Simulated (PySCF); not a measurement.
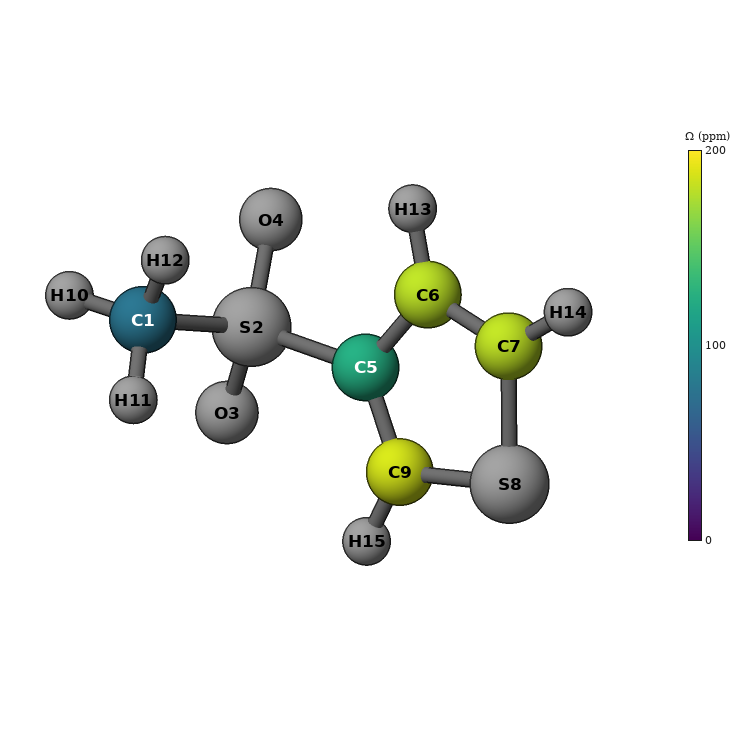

The C atoms are coloured by the span of their shielding tensor. Geometry: an end point of a reaction path computed with GFN2-xTB. Level of theory: GIAO PBE0/pcSseg-1 NMR shielding, non-relativistic, gas phase (PySCF 2.14.0). Principal shieldings σ11 ≤ σ22 ≤ σ33, span Ω = σ33 − σ11, skew κ = 3(σiso − σ22)/Ω.

Give the shielding tensors of the C atoms.

```tsv
atom	σ11	σ22	σ33	σiso	Ω	κ
C1	107.6	113.3	184.2	135.0	76.6	0.85
C5	−21.2	28.4	102.8	36.7	124.0	0.20
C6	−26.3	40.9	153.2	55.9	179.5	0.25
C7	−35.7	44.7	144.0	51.0	179.7	0.11
C9	−37.8	29.6	148.8	46.9	186.6	0.28
```

Shieldings and span in ppm.

Timing: the PBE0/pcSseg-1 NMR shielding run behind this (15 atoms in its input) needed 55 s of wall time on one thread of Arm Neoverse N1, with a peak memory of 0.87 GiB. The host was shared, so the time is rough.
